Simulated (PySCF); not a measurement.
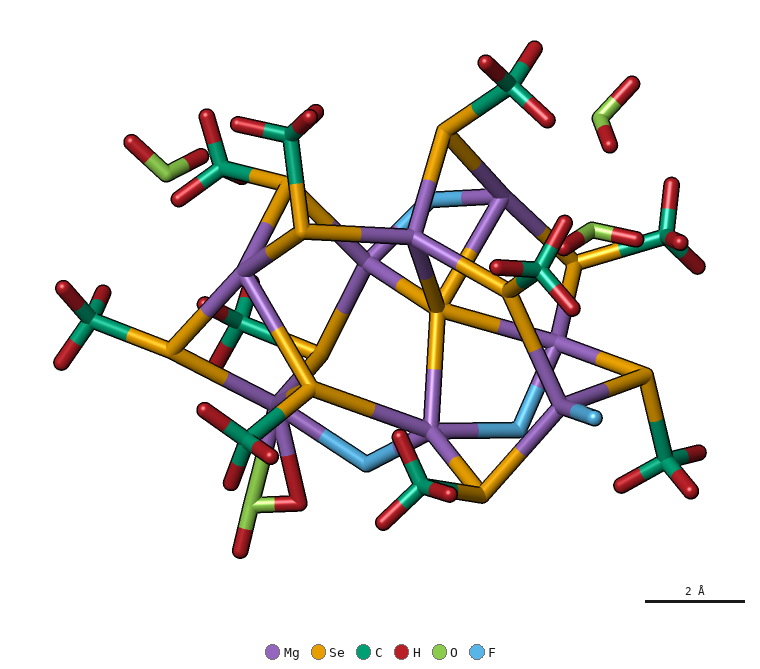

Figure 1. The input geometry (stick view, seen at a tilt). Sticks mark near contacts.

Run report: C10H38F4Mg8O4Se11, NMR shielding calculation

System: C10H38F4Mg8O4Se11.
Method: GIAO KT3/pcSseg-1 NMR shielding, non-relativistic, gas phase (PySCF 2.14.0).

The geometry comes from this level: GFN1-xTB. Figures and captions count atoms from 1; the log counts them from 0 in places.

The input:
```
{"job": {"kind": "nmr", "xc": "KT3", "basis": "pcSseg-1", "pop": false}, "charge": 0, "multiplicity": 1}
Mg    -2.626103    -0.510317     0.924077
Mg    -2.864747     1.098518    -2.071933
Mg     0.020844    -0.906900    -2.276387
Mg     1.523506     0.736435     0.924226
Mg     1.900247    -2.611558    -0.376471
Mg    -1.204985    -1.051974     4.177390
Mg    -0.714570    -3.074838     1.421648
Mg     0.113393     2.803332    -1.741509
Se    -3.320981    -0.132963     3.227082
Se    -1.872565     2.069540     0.028824
Se    -0.270311    -0.857680     0.168406
Se    -2.237895    -0.958953    -3.335091
Se    -1.907827     3.278812    -3.057972
Se     1.564916     0.967637    -2.894289
Se     3.389531    -0.642110    -0.213241
Se     1.011149     0.011156     3.266254
Se     1.561173     3.174016     0.301749
Se     0.458891    -4.603828    -0.160442
Se    -0.740422    -3.479473     3.832715
C     -1.752454     3.917580    -4.912589
H     -1.399739     3.133561    -5.576958
H     -1.061308     4.754484    -4.944710
H     -2.733665     4.247882    -5.239892
C      3.401844     3.309005    -0.357466
H      4.039441     3.588727     0.475651
H      3.455547     4.075881    -1.123701
H      3.745357     2.363176    -0.773126
C      4.718414    -1.022944     1.173366
H      5.295605    -0.119978     1.348008
H      5.378482    -1.810122     0.823496
H      4.249694    -1.333895     2.104027
C     -2.027698    -0.238067    -5.139990
H     -1.609958     0.766409    -5.126980
H     -3.007486    -0.208199    -5.606891
H     -1.376182    -0.890665    -5.712285
C     -2.840971     3.771873     0.271125
H     -3.853015     3.690886    -0.116345
H     -2.321186     4.571198    -0.251342
H     -2.878428     3.998556     1.332027
C      1.372096     1.119220    -4.841485
H      0.671410     1.909493    -5.097682
H      1.028141     0.179985    -5.264394
H      2.344845     1.359610    -5.258817
C      1.328091    -5.853442     1.066424
H      1.486433    -5.410719     2.047615
H      2.283994    -6.155865     0.651664
H      0.686326    -6.723330     1.166281
C     -2.960488     1.763012     3.532945
H     -2.063753     2.095438     3.012715
H     -2.834279     1.917937     4.599887
H     -3.811528     2.339694     3.184413
C      1.940447     0.673546     4.865323
H      2.932211     0.234817     4.924716
H      1.358682     0.387200     5.737177
H      2.022278     1.755404     4.823071
C     -2.537706    -4.249043     3.963671
H     -3.230122    -3.750580     3.290084
H     -2.886885    -4.148312     4.986174
H     -2.479257    -5.302499     3.707207
O      3.784972    -3.954506     0.679884
H      3.468290    -3.599709     1.522580
H      4.546802    -4.504249     0.869456
O      1.985183    -2.636998     2.473479
H      1.735752    -1.666518     2.815985
H      1.995839    -3.142425     3.292081
O     -4.992896     1.306716    -2.152754
H     -5.945043     1.416958    -2.145827
H     -4.792574     0.601515    -1.494096
O      1.837798     4.058056    -3.119888
H      2.154807     3.135363    -3.205899
H      2.368046     4.603391    -3.703952
F     -2.565793    -2.499202     1.324019
F     -3.749012    -0.256850    -0.599265
F     -0.959724    -0.540379     5.853055
F      1.289380    -2.316834    -2.271463
```

The first line tells a small driver script what to run in PySCF; the rest is the geometry in Å.

Hardware: 8 CPU threads, shared host.

Run as:
```bash
OMP_NUM_THREADS=8 python <driver script> task.json out
```

Log:
```
start: PBE on a coarse grid of 288294 points
cycle   1  E = -29113.0580744823  dE = -7.542e+00  |g| = 3.201e+00  |ddm| = 8.889e+00
cycle   2  E = -29099.8461589438  dE =  1.321e+01  |g| = 6.411e+00  |ddm| = 1.164e+01
cycle   3  E = -29103.1945145374  dE = -3.348e+00  |g| = 4.575e+00  |ddm| = 1.831e+01
cycle   4  E = -29113.5173693427  dE = -1.032e+01  |g| = 1.706e+00  |ddm| = 1.502e+01
cycle   5  E = -29113.8989521365  dE = -3.816e-01  |g| = 7.385e-01  |ddm| = 2.689e+00
cycle   6  E = -29114.0437166820  dE = -1.448e-01  |g| = 3.369e-01  |ddm| = 1.223e+00
cycle   7  E = -29114.0703762984  dE = -2.666e-02  |g| = 1.888e-01  |ddm| = 6.575e-01
cycle   8  E = -29114.0788201552  dE = -8.444e-03  |g| = 6.867e-02  |ddm| = 2.781e-01
cycle   9  E = -29114.0796327550  dE = -8.126e-04  |g| = 3.268e-02  |ddm| = 1.031e-01
cycle  10  E = -29114.0798982601  dE = -2.655e-04  |g| = 8.720e-03  |ddm| = 5.147e-02
final grid: 572503 points
cycle  11  E = -29246.1060361206  dE = -8.859e-02  |g| = 1.534e+00  |ddm| = 1.353e+00
cycle  12  E = -29246.0288667739  dE =  7.717e-02  |g| = 1.621e+00  |ddm| = 1.808e+00
cycle  13  E = -29246.2253503999  dE = -1.965e-01  |g| = 3.387e-01  |ddm| = 1.316e+00
cycle  14  E = -29246.2442100554  dE = -1.886e-02  |g| = 4.698e-02  |ddm| = 3.079e-01
cycle  15  E = -29246.2445613971  dE = -3.513e-04  |g| = 1.369e-02  |ddm| = 6.453e-02
cycle  16  E = -29246.2445958254  dE = -3.443e-05  |g| = 7.593e-03  |ddm| = 2.398e-02
cycle  17  E = -29246.2446286949  dE = -3.287e-05  |g| = 1.426e-03  |ddm| = 1.057e-02
cycle  18  E = -29246.2446195943  dE =  9.101e-06  |g| = 4.721e-04  |ddm| = 1.902e-03
cycle  19  E = -29246.2446173971  dE =  2.197e-06  |g| = 1.766e-04  |ddm| = 6.025e-04
cycle  20  E = -29246.2446201773  dE = -2.780e-06  |g| = 6.285e-05  |ddm| = 2.632e-04
converged SCF energy = -29246.2446201773

GIAO shielding tensors (ppm)
atom      isotropic    diamagn.    paramagn.     s11        s22        s33       span
  0 Mg     529.755     719.164    -189.410    477.421    533.790    578.053    100.632
  1 Mg     520.015     721.027    -201.012    480.698    518.269    561.078     80.381
  2 Mg     500.108     722.521    -222.413    479.482    493.788    527.054     47.572
  3 Mg     490.585     723.063    -232.478    457.989    480.767    533.001     75.012
  4 Mg     532.690     720.384    -187.693    475.607    513.477    608.987    133.380
  5 Mg     502.984     721.966    -218.982    463.119    510.442    535.391     72.272
  6 Mg     503.584     721.914    -218.330    464.020    497.989    548.743     84.724
  7 Mg     508.491     721.924    -213.433    452.673    527.092    545.707     93.034
  8 Se    2173.460    3015.886    -842.426   1929.273   1973.975   2617.131    687.859
  9 Se    2006.567    3020.470   -1013.902   1766.418   1937.857   2315.426    549.009
 10 Se    2289.499    3023.761    -734.262   2206.174   2265.841   2396.483    190.309
 11 Se    2084.945    3017.220    -932.275   1818.203   1935.853   2500.780    682.578
 12 Se    2033.503    3020.826    -987.323   1745.670   1830.555   2524.283    778.613
 13 Se    2046.052    3019.839    -973.787   1785.764   1954.699   2397.694    611.930
 14 Se    2056.815    3018.351    -961.535   1817.187   1931.271   2421.988    604.801
 15 Se    2069.901    3020.425    -950.525   1777.355   1901.877   2530.471    753.116
 16 Se    2095.948    3016.942    -920.994   1868.186   1944.739   2474.918    606.733
 17 Se    2098.623    3018.052    -919.429   1847.870   1935.629   2512.368    664.498
 18 Se    2164.441    3020.256    -855.814   1879.254   1997.152   2616.919    737.665
 19 C      169.138     244.283     -75.145    154.964    158.894    193.556     38.592
 20 H       29.287      29.581      -0.294     21.588     29.243     37.031     15.443
 21 H       29.731      28.451       1.280     22.842     26.975     39.376     16.534
 22 H       29.764      26.537       3.227     22.470     26.030     40.792     18.321
 23 C      171.984     249.181     -77.197    161.245    163.303    191.403     30.158
 24 H       30.120      31.211      -1.091     23.616     25.805     40.938     17.322
 25 H       29.594      31.621      -2.027     22.288     27.778     38.714     16.426
 26 H       29.107      36.386      -7.279     22.741     30.580     34.000     11.259
 27 C      170.934     247.856     -76.922    160.989    162.986    188.827     27.838
 28 H       30.085      31.434      -1.348     22.767     27.254     40.235     17.468
 29 H       29.892      30.471      -0.579     23.412     26.201     40.062     16.651
 30 H       29.486      34.792      -5.306     22.727     30.697     35.033     12.306
 31 C      176.157     248.248     -72.092    166.062    172.491    189.917     23.855
 32 H       29.319      35.651      -6.332     22.256     30.278     35.423     13.167
 33 H       29.984      28.478       1.506     23.126     25.795     41.032     17.906
 34 H       29.873      30.743      -0.870     23.852     26.272     39.494     15.642
 35 C      164.527     248.787     -84.259    141.006    163.080    189.496     48.489
 36 H       29.510      32.862      -3.352     23.543     26.317     38.671     15.128
 37 H       29.520      33.883      -4.363     22.574     28.692     37.294     14.720
 38 H       29.864      33.630      -3.766     21.812     28.764     39.015     17.204
 39 C      174.243     248.694     -74.452    163.614    167.911    191.203     27.589
 40 H       29.454      33.666      -4.212     22.549     28.783     37.029     14.480
 41 H       29.606      33.685      -4.079     22.769     28.112     37.937     15.168
 42 H       30.008      30.091      -0.084     22.594     26.321     41.109     18.515
 43 C      172.278     244.757     -72.479    163.358    165.119    188.357     24.999
 44 H       29.690      33.126      -3.436     22.904     31.194     34.971     12.067
 45 H       29.801      29.221       0.580     23.084     26.948     39.371     16.287
 46 H       30.031      28.254       1.777     23.435     25.434     41.224     17.789
 47 C      175.724     250.207     -74.483    165.839    173.202    188.131     22.292
 48 H       29.434      38.899      -9.466     23.583     29.083     35.635     12.052
 49 H       29.724      30.462      -0.739     23.034     26.535     39.603     16.569
 50 H       30.290      32.243      -1.953     24.545     26.952     39.373     14.827
 51 C      171.144     247.554     -76.409    154.678    160.416    198.338     43.660
 52 H       30.045      31.045      -1.000     22.395     27.428     40.311     17.916
 53 H       28.841      30.233      -1.392     20.207     28.080     38.237     18.030
 54 H       29.914      32.410      -2.495     22.253     27.559     39.932     17.679
 55 C      175.564     245.166     -69.602    162.092    169.071    195.528     33.435
 56 H       29.199      34.686      -5.487     21.083     31.791     34.723     13.640
 57 H       29.922      28.233       1.689     23.345     25.513     40.907     17.562
 58 H       30.157      29.157       1.000     22.766     26.640     41.064     18.298
 59 O      309.058     395.577     -86.518    276.611    279.634    370.931     94.320
 60 H       28.771      35.022      -6.252     19.636     23.793     42.883     23.247
 61 H       30.251      30.083       0.168     21.330     22.812     46.611     25.281
 62 O      218.809     397.839    -179.030    145.134    220.964    290.329    145.195
 63 H       18.860      34.004     -15.143      2.232      7.374     46.976     44.744
 64 H       30.400      37.304      -6.903     24.207     28.685     38.308     14.101
 65 O      321.775     402.640     -80.865    276.417    301.813    387.096    110.678
 66 H       29.372      32.978      -3.606     19.695     21.474     46.945     27.250
 67 H       25.421      35.798     -10.376      9.879     20.102     46.283     36.404
 68 O      297.545     397.896    -100.352    243.848    278.452    370.335    126.488
 69 H       27.311      39.156     -11.846     15.155     20.838     45.939     30.784
 70 H       29.733      31.854      -2.121     21.445     21.579     46.174     24.729
 71 F      344.382     480.577    -136.194    307.268    350.384    375.495     68.228
 72 F      342.032     476.837    -134.805    298.665    349.433    377.998     79.334
 73 F      394.233     475.308     -81.074    327.469    393.649    461.582    134.113
 74 F      355.143     477.337    -122.194    304.502    361.855    399.073     94.571
```

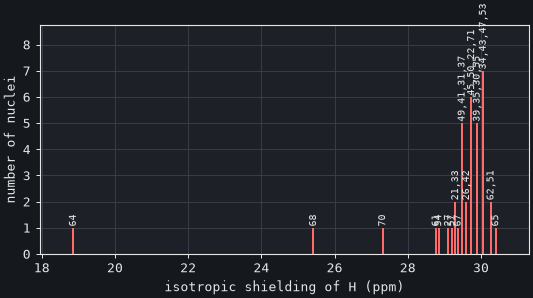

Figure 2. Isotropic shieldings of the hydrogen nuclei in this fixed geometry, labelled by atom number; shielding grows to the right, so chemical shift grows to the left. The least shielded is H64 (18.9 ppm), the most shielded H65 (30.4 ppm).

Summary:

| quantity | value |
| --- | --- |
| outcome | converged |
| total energy | −29246.244620 hartree |
| HOMO | −5.38 eV |
| LUMO | −1.63 eV |
| dipole moment | 10.77 D |
| isotropic shielding, Mg | 490.6 to 532.7 ppm |
| isotropic shielding, Se | 2006.6 to 2289.5 ppm |
| isotropic shielding, C | 164.5 to 176.2 ppm |
| isotropic shielding, H | 18.9 to 30.4 ppm |
| isotropic shielding, O | 218.8 to 321.8 ppm |
| wall time | 67 s (CPU time 5.3 min) |
| peak memory | 4.9 GiB |

Spin–orbit coupling is left out, which matters for the heavy atoms.

Hardware: 8 threads of Arm Neoverse V2. The machine was shared with other jobs.
